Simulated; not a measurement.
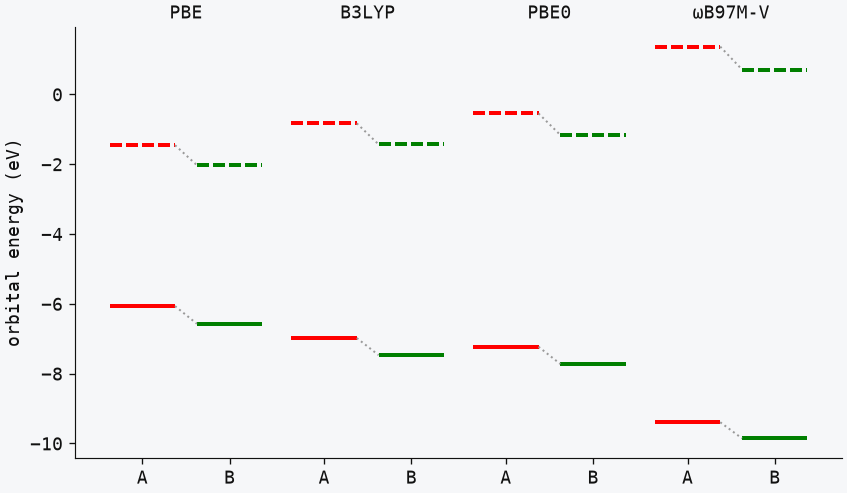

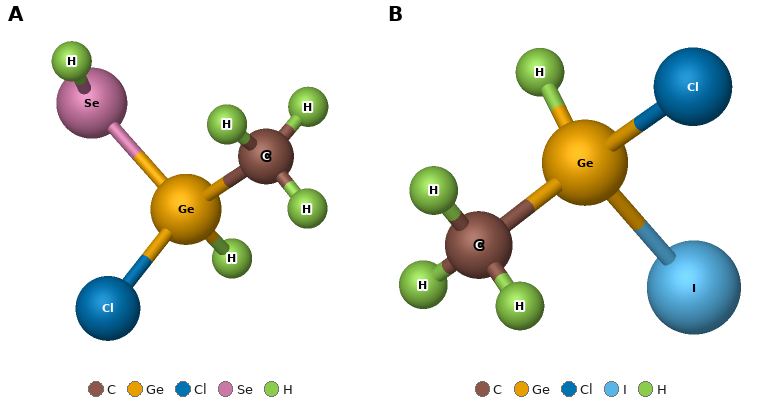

One change: A, CH₅ClGeSe (SMILES [CH3][Ge@@H]([Cl])[SeH]), becomes B, CH₄ClGeI (SMILES [CH3][Ge@@H]([Cl])[I]). SeH on Ge is replaced by I. HOMO (solid) and LUMO (dashed) computed in def2-TZVPP at PBE0-D4/def2-TZVP geometries, both minima by their frequencies, gas phase. Empty levels above zero depend strongly on the basis.

> What does the change do to HOMO and LUMO?

PBE: the HOMO falls by 0.51 eV, the LUMO falls by 0.57 eV, and the separation goes from 4.61 to 4.55 eV. B3LYP: the HOMO falls by 0.49 eV, the LUMO falls by 0.60 eV, and the separation goes from 6.15 to 6.04 eV. PBE0: the HOMO falls by 0.49 eV, the LUMO falls by 0.62 eV, and the separation goes from 6.68 to 6.56 eV. ωB97M-V: the HOMO falls by 0.46 eV, the LUMO falls by 0.66 eV, and the separation goes from 10.76 to 10.57 eV.

> Do the functionals agree on the effect?

They agree on the direction for both levels; the HOMO shift lies between −0.51 and −0.46 eV and the LUMO shift between −0.66 and −0.57 eV, while the separations themselves differ by up to 6.2 eV between functionals.

Caveats: core potentials past krypton; spin-orbit coupling is left out, and with I it can shift these values.
